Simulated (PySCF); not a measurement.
## NMR shielding calculation of C3H7NOSi

- system: C3H7NOSi
- method: GIAO CAM-B3LYP/6-31G* NMR shielding, non-relativistic, gas phase (PySCF 2.14.0)

Some settings of this run were made unusual or wrong on purpose. The geometry comes from this level: GFN2-xTB. Figures and captions count atoms from 1; the log counts them from 0 in places.

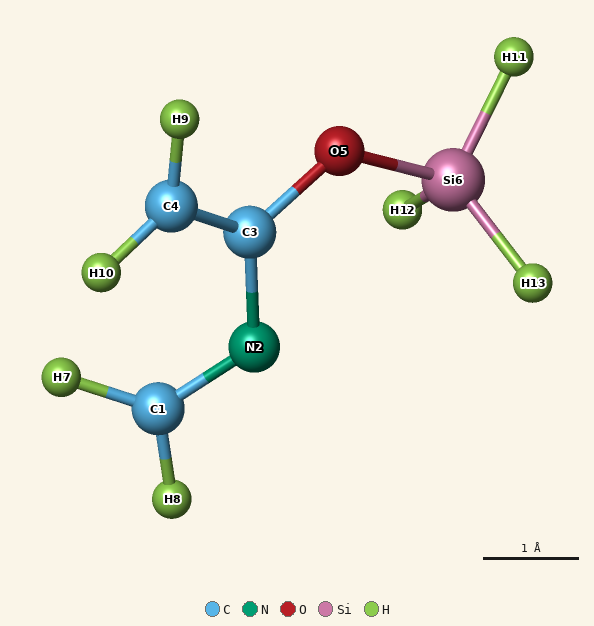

Figure 1. The input geometry (ball-and-stick view, seen at a tilt; atoms are numbered from 1 in the order of the input). Bond lengths as drawn: C–C 1.33 Å, C–H 1.07 to 1.09 Å, C–N 1.26 to 1.39 Å, C–O 1.34 Å, H–Si 1.46 Å and O–Si 1.64 Å.

The input:
```
{"job": {"kind": "nmr", "xc": "CAM-B3LYP", "basis": "6-31G*", "pop": true, "scf": {"guess": "random", "max_cycle": 52}}, "charge": 0, "multiplicity": 1}
C     -1.641346    -1.035366     0.768284
N     -0.584694    -0.359512     0.709976
C     -0.279722     0.502887    -0.333886
C     -1.158134     1.321955    -0.916634
O      1.022735     0.530448    -0.648207
Si     2.222357    -0.262157     0.138081
H     -2.406311    -1.057954    -0.010806
H     -1.805880    -1.643704     1.645863
H     -0.834034     2.041027    -1.644898
H     -2.195880     1.312679    -0.641597
H      3.332869     0.193992    -0.686340
H      2.020667    -1.710306     0.071416
H      2.302985     0.166497     1.531021
```

The first line tells a small driver script what to run in PySCF; the rest is the geometry in Å.

Run as:
```bash
OMP_NUM_THREADS=1 python <driver script> task.json out
```

The program's output:
```
start from random orthonormal orbitals
final grid: 105360 points
cycle   1  E = -469.4234666337  dE = -2.615e+02  |g| = 7.837e+00  |ddm| = 2.470e+02
cycle   2  E = -316.0147203520  dE =  1.534e+02  |g| = 1.422e+01  |ddm| = 3.871e+01
cycle   3  E = -500.2760049804  dE = -1.843e+02  |g| = 7.559e+00  |ddm| = 3.957e+01
cycle   4  E = -526.1254364810  dE = -2.585e+01  |g| = 5.330e+00  |ddm| = 3.780e+01
cycle   5  E = -529.6917319911  dE = -3.566e+00  |g| = 4.416e+00  |ddm| = 2.047e+01
cycle   6  E = -537.4901620492  dE = -7.798e+00  |g| = 1.088e+00  |ddm| = 1.162e+01
cycle   7  E = -537.7620169870  dE = -2.719e-01  |g| = 4.790e-01  |ddm| = 1.372e+00
cycle   8  E = -537.8099999219  dE = -4.798e-02  |g| = 2.391e-01  |ddm| = 6.551e-01
cycle   9  E = -537.8264875772  dE = -1.649e-02  |g| = 8.588e-02  |ddm| = 2.876e-01
cycle  10  E = -537.8279538877  dE = -1.466e-03  |g| = 4.746e-02  |ddm| = 1.058e-01
cycle  11  E = -537.8284068311  dE = -4.529e-04  |g| = 1.559e-02  |ddm| = 4.471e-02
cycle  12  E = -537.8284709072  dE = -6.408e-05  |g| = 3.878e-03  |ddm| = 1.790e-02
cycle  13  E = -537.8284759065  dE = -4.999e-06  |g| = 2.141e-03  |ddm| = 5.762e-03
cycle  14  E = -537.8284775323  dE = -1.626e-06  |g| = 3.812e-04  |ddm| = 3.697e-03
cycle  15  E = -537.8284776192  dE = -8.689e-08  |g| = 2.286e-04  |ddm| = 7.749e-04
cycle  16  E = -537.8284776505  dE = -3.129e-08  |g| = 3.965e-05  |ddm| = 5.628e-04
cycle  17  E = -537.8284776526  dE = -2.079e-09  |g| = 1.496e-05  |ddm| = 1.463e-04
cycle  18  E = -537.8284776527  dE = -1.726e-10  |g| = 4.510e-06  |ddm| = 4.308e-05
converged SCF energy = -537.8284776527

GIAO shielding tensors (ppm)
atom      isotropic    diamagn.    paramagn.     s11        s22        s33       span
  0 C       53.040     258.059    -205.019    -27.257     41.481    144.897    172.154
  1 N      -78.333     326.086    -404.419   -351.204   -114.107    230.312    581.517
  2 C       42.644     247.269    -204.625    -56.164     71.238    112.858    169.021
  3 C      119.941     260.863    -140.922     58.713    123.100    178.009    119.296
  4 O      249.515     391.849    -142.334    187.911    267.028    293.605    105.694
  5 Si     434.613     881.315    -446.702    405.507    409.380    488.953     83.446
  6 H       24.711      31.401      -6.690     22.438     24.696     26.999      4.561
  7 H       25.460      30.333      -4.873     23.985     25.216     27.180      3.194
  8 H       28.947      31.359      -2.413     26.223     28.022     32.594      6.371
  9 H       28.771      32.680      -3.909     26.021     28.099     32.193      6.173
 10 H       27.517      29.715      -2.198     23.991     26.259     32.301      8.310
 11 H       27.549      30.345      -2.796     24.219     26.087     32.340      8.121
 12 H       27.206      29.856      -2.649     24.239     25.355     32.024      7.785
```

Outcome:

| quantity | value |
| --- | --- |
| outcome | converged |
| total energy | −537.828478 hartree |
| HOMO | −7.59 eV |
| LUMO | 0.19 eV |
| dipole moment | 1.94 D |
| isotropic shielding, C | 42.6 to 119.9 ppm |
| isotropic shielding, N | −78.3 ppm |
| isotropic shielding, O | 249.5 ppm |
| isotropic shielding, Si | 434.6 ppm |
| isotropic shielding, H | 24.7 to 28.9 ppm |
| hardware | 1 CPU thread, shared host |
| wall time | 16 s |
| peak memory | 0.68 GiB |

What went wrong:

Some settings of this run were drawn to be unusual or wrong. It converged; results that depend on the unusual settings are not reference values.

Hardware: one thread of Arm Neoverse V1. The machine was shared with other jobs.
